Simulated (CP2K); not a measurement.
# Acetic anhydride: bond lengths and angles

Acetic anhydride (C₄H₆O₃), its geometry optimised with PBE in CP2K. Hydrogen atoms carry no label.

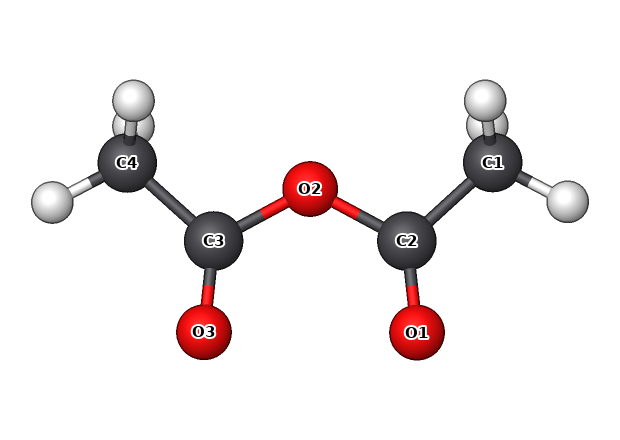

All atoms other than hydrogen lie in one plane, to within 0.02 Å. Among the bonds without hydrogen the shortest is a C–O bond with 1.205 Å, the longest a C–C bond with 1.508 Å.

```
 bond  length (Å)
C1–C2       1.506
C2–O1       1.205
C2–O2       1.419
O2–C3       1.418
C3–C4       1.508
C3–O3       1.205
```

| angle | degrees |
| --- | --- |
| C1–C2–O1 | 126.6 |
| C1–C2–O2 | 108.4 |
| O1–C2–O2 | 125.0 |
| C2–O2–C3 | 122.3 |
| O2–C3–C4 | 108.5 |
| O2–C3–O3 | 124.8 |
| C4–C3–O3 | 126.7 |

The run (CP2K, relaxation, PBE, C4H6O3, 13 atoms, basis TZV2P-MOLOPT) took 6.3 min on 2 threads of Arm Neoverse V2, shared host.
